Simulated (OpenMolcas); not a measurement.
## CH6GaN: single-point calculation (part 1 of 2)

The run: single-point calculation of CH6GaN. Method and program: CASSCF/6-31G* (OpenMolcas 26.06).

A bond length was changed on purpose from its optimised value.

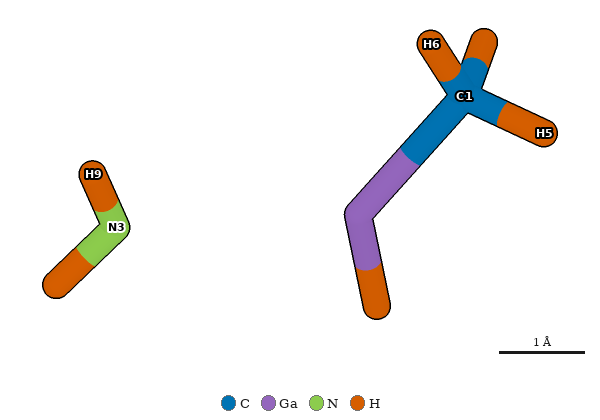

**Figure 1.** The input geometry (stick view, seen at a tilt; atoms are numbered from 1 in the order of the input). Sticks mark near contacts. Bond lengths as drawn: C–Ga 1.96 Å, C–H 1.09 Å, Ga–H 1.57 Å and H–N 1.01 Å.

### The input
```
>>> EXPORT MOLCAS_PRINT=2

&gateway
  baslib=$CurrDir
  coord
  9
  angstrom
  C        0.186181       1.165260      -2.485763
  Ga       0.978681      -0.311340      -1.465363
  N       -0.068200      -0.807600       1.596800
  H       -0.290719       0.788860      -3.394063
  H        0.958681       1.872760      -2.796563
  H       -0.561019       1.704060      -1.901063
  H        2.083181      -1.300740      -1.969663
  H        0.276500      -1.536600       2.197700
  H       -0.771600      -0.251300       2.052200
  basis=6-31Gs
  group=NoSym

&seward

&rasscf
  fileorb=$CurrDir/step1.UnaOrb
  spin=1
  nactel=2 0 0
  inactive=24
  ras2=2
  orblisting=NoCore
  orbappear=Compact
```

Run as:
```bash
export MOLCAS_MEM=1860
pymolcas step2.inp > step2.log
```

### Log
```
--- Start Module: gateway ---

                                              &GATEWAY

                       available to each process: 1.9 GB of memory, 1 thread

 Basis Set     1 Label: C.6-31GS
 Basis set is read from library:.
 basistype.tbl is not found

 Basis Set     2 Label: GA.6-31GS
 Basis set is read from library:.
 basistype.tbl is not found

 Basis Set     3 Label: N.6-31GS
 Basis set is read from library:.
 basistype.tbl is not found

 Basis Set     4 Label: H.6-31GS
 Basis set is read from library:.
 basistype.tbl is not found

++    Symmetry information:
      ---------------------

                    Character Table for C1

                             E
                    a        1  x, y, xy, Rz, z, xz, Ry, yz, Rx, I
--

++    Basis set information:
      ----------------------

      Basis set label: C.6-31GS.........

      Electronic valence basis set:
      ------------------
      Associated Effective Charge   6.000000 au
      Associated Actual Charge      6.000000 au
      Nuclear Model: Point charge

      Shell  nPrim  nBasis  Cartesian Spherical Contaminant
         s      10       3        X
         p       4       2        X
         d       1       1                 X

      Basis set label: GA.6-31GS.........

      Electronic valence basis set:
      ------------------
      Associated Effective Charge  31.000000 au
      Associated Actual Charge     31.000000 au
      Nuclear Model: Point charge

      Shell  nPrim  nBasis  Cartesian Spherical Contaminant
         s      22       5        X
         p      16       4        X
         d       5       3                 X

      Basis set label: N.6-31GS.........

      Electronic valence basis set:
      ------------------
      Associated Effective Charge   7.000000 au
      Associated Actual Charge      7.000000 au
      Nuclear Model: Point charge

      Shell  nPrim  nBasis  Cartesian Spherical Contaminant
         s      10       3        X
         p       4       2        X
         d       1       1                 X

      Basis set label: H.6-31GS.........

      Electronic valence basis set:
      ------------------
      Associated Effective Charge   1.000000 au
      Associated Actual Charge      1.000000 au
      Nuclear Model: Point charge

      Shell  nPrim  nBasis  Cartesian Spherical Contaminant
         s       4       2        X
--

++    Molecular structure info:
      -------------------------

                    ************************************************
                    **** Cartesian Coordinates / bohr, angstrom ****
                    ************************************************

     Center  Label                x              y              z                     x              y              z
        1      C1               0.351831       2.202022      -4.697411              0.186181       1.165260      -2.485763
        2      GA2              1.849439      -0.588347      -2.769135              0.978681      -0.311340      -1.465363
        3      N3              -0.128879      -1.526143       3.017515             -0.068200      -0.807600       1.596800
        4      H4              -0.549379       1.490729      -6.413850             -0.290719       0.788860      -3.394063
        5      H5               1.811645       3.539003      -5.284738              0.958681       1.872760      -2.796563
        6      H6              -1.060172       3.220207      -3.592488             -0.561019       1.704060      -1.901063
        7      H7               3.936642      -2.458042      -3.722124              2.083181      -1.300740      -1.969663
        8      H8               0.522509      -2.903753       4.153051              0.276500      -1.536600       2.197700
        9      H9              -1.458113      -0.474888       3.878096             -0.771600      -0.251300       2.052200

                    ***************************************
                    *    InterNuclear Distances / bohr    *
                    ***************************************

               1 C1            2 GA2           3 N3            4 H4            5 H5            6 H6
    1 C1       0.000000
    2 GA2      3.707727        0.000000
    3 N3       8.581980        6.186963        0.000000
    4 H4       2.065013        4.833305        9.911053        0.000000
    5 H5       2.064831        4.833706        9.917093        3.323365        0.000000
    6 H6       2.061870        4.863007        8.190683        3.348444        3.348533        0.000000
    7 H7       5.959719        2.959791        7.925883        6.554584        6.551483        7.564884
    8 H8      10.219039        7.418794        1.900411       11.494338       11.499689       10.000057
    9 H9       9.164119        7.425527        1.900684       10.517300       10.524266        8.343963

               7 H7            8 H8            9 H9
    7 H7       0.000000
    8 H8       8.594960        0.000000
    9 H9       9.528883        3.146085        0.000000

                    *******************************************
                    *    InterNuclear Distances / angstrom    *
                    *******************************************

               1 C1            2 GA2           3 N3            4 H4            5 H5            6 H6
    1 C1       0.000000
    2 GA2      1.962045        0.000000
    3 N3       4.541388        3.274000        0.000000
    4 H4       1.092758        2.557675        5.244703        0.000000
    5 H5       1.092661        2.557887        5.247900        1.758649        0.000000
    6 H6       1.091095        2.573392        4.334323        1.771920        1.771967        0.000000
    7 H7       3.153748        1.566254        4.194197        3.468536        3.466896        4.003164
    8 H8       5.407683        3.925857        1.005654        6.082542        6.085373        5.291802
    9 H9       4.849443        3.929420        1.005798        5.565515        5.569202        4.415435

               7 H7            8 H8            9 H9
    7 H7       0.000000
    8 H8       4.548257        0.000000
    9 H9       5.042468        1.664836        0.000000

                    **************************************
                    *    Valence Bond Angles / degree    *
                    **************************************
                          Atom centers                 Phi
                      4 H4       1 C1       5 H5       107.17
                      4 H4       1 C1       6 H6       108.46
                      5 H5       1 C1       6 H6       108.47
                      8 H8       3 N3       9 H9       111.72
--

            Nuclear Potential Energy            152.10692693 au

--- Stop Module: gateway /rc=_RC_ALL_IS_WELL_ ---

--- Start Module: seward ---

                                              &SEWARD

                       available to each process: 1.9 GB of memory, 1 thread

               SEWARD will generate:
                  Multipole Moment integrals up to order  2
                  Kinetic Energy integrals
                  Nuclear Attraction integrals (point charge)
                  One-Electron Hamiltonian integrals
                  Velocity integrals
                  Orbital angular momentum around (  1.3183  -0.3275  -2.1396 )
                  Velocity quadrupole around (  1.3183  -0.3275  -2.1396 )
                  Two-Electron Repulsion integrals

                   Integrals are discarded if absolute value <: 1.00E-14
                   Integral cutoff threshold is set to       <: 1.00E-16

            Nuclear Potential Energy            152.10692693 au

      Basis set specifications :
      Symmetry species         a
      Basis functions           72

--- Stop Module: seward /rc=_RC_ALL_IS_WELL_ ---
--- Module seward spent 1 second ---

--- Start Module: rasscf ---

                                              &RASSCF

                       available to each process: 1.9 GB of memory, 1 thread

      Header of the ONEINT file:
      --------------------------

      OrdInt status: non-squared

      Cartesian coordinates in angstrom:
      -----------------------------------------------------
      No.  Label        X            Y            Z
      -----------------------------------------------------
       1   C1         0.18618100   1.16526000  -2.48576300
       2   GA2        0.97868100  -0.31134000  -1.46536300
       3   N3        -0.06820000  -0.80760000   1.59680000
       4   H4        -0.29071900   0.78886000  -3.39406300
       5   H5         0.95868100   1.87276000  -2.79656300
       6   H6        -0.56101900   1.70406000  -1.90106300
       7   H7         2.08318100  -1.30074000  -1.96966300
       8   H8         0.27650000  -1.53660000   2.19770000
       9   H9        -0.77160000  -0.25130000   2.05220000
      -----------------------------------------------------
      Nuclear repulsion energy =  152.10692693

++    Wave function specifications:
      -----------------------------

      Number of closed shell electrons          48
      Number of electrons in active shells       2
      Max number of holes in RAS1 space          0
      Max nr of electrons in RAS3 space          0
      Number of inactive orbitals               24
      Number of active orbitals                  2
      Number of secondary orbitals              46
      Spin quantum number                      0.0
      State symmetry                             1
--

++    Orbital specifications:
      -----------------------

      Symmetry species                           1
                                                 a
      Frozen orbitals                            0
      Inactive orbitals                         24
      Active orbitals                            2
      RAS1 orbitals                              0
      RAS2 orbitals                              2
      RAS3 orbitals                              0
      Secondary orbitals                        46
      Deleted orbitals                           0
      Number of basis functions                 72
--

++    CI expansion specifications:
      ----------------------------

      Number of CSFs                             3
      Number of spin combinations                3
      Number of determinants                     4
      Number of root(s) required                 1
      Root chosen for geometry opt.              1
      CI root used                               1

      highest root included in the CI            1
      max. size of the explicit Hamiltonian      3
--

++    Optimization specifications:
      ----------------------------

      RASSCF algorithm: Conventional
      Maximum number of macro iterations       200
      Maximum number of SX iterations          100
      Threshold for RASSCF energy            1.000E-08
      Threshold for max MO rotation          1.000E-01
      Threshold for max BLB element          1.000E-04
      Level shift parameter                  5.000E-01
      Make Quasi-Newton update
--

      The MO-coefficients are taken from the file:
      step1.UnaOrb
      Title:UHF natural orbitals

      Total molecular charge    0.00

      ************************************************************************************************************************
      *                                            Wave function control section                                             *
      ************************************************************************************************************************

                                         RASSCF iterations: Energy and convergence statistics
                                         ----------------------------------------------------
```

Time and hardware: the OpenMolcas run behind this (9 atoms in its input) took 3 s of wall time on one thread of Intel Xeon 6975P-C (Granite Rapids). The host was shared, so the time is rough.
